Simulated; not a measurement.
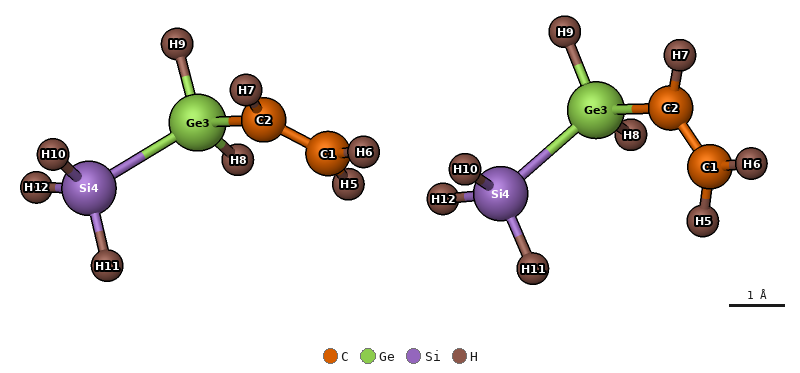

Two geometries of C2H8GeSi, drawn at one scale. One is the start of a relaxation, the other its converged end. Style: ball-and-stick. Shown at a tilt.

The calculation used RKS PBE0-D4/def2-TZVP. Set-up: force threshold 0.005 eV/Å; at most 150 steps.

> Which geometry has the lower energy?

The left one is the relaxed one. The start comes from PBE-D4/def2-SVP. After 21 accepted moves (22 points after the start) the energy has fallen by 0.076 eV. The largest force component goes from 0.57 to 0.0044 eV/Å. The line search rejected the trial step at point 20 of the run, counted from 0. The largest move after the best rigid fit is that of H5, 1.21 Å. By element the largest moves are H 1.21 Å, C 0.45 Å, Ge 0.24 Å, Si 0.23 Å. Near-neighbour distances that change, for instance: C2–Ge3 1.962 → 1.941 Å, C1–C2 1.346 → 1.328 Å, C1–H5 1.105 → 1.086 Å, Si4–H10 1.505 → 1.488 Å. Among other motions, groups turn about C2–Ge3 by about 50°. The run took 77 s on 4 threads of Intel Xeon Platinum 8259CL @ 2.50GHz, with other jobs on the host.
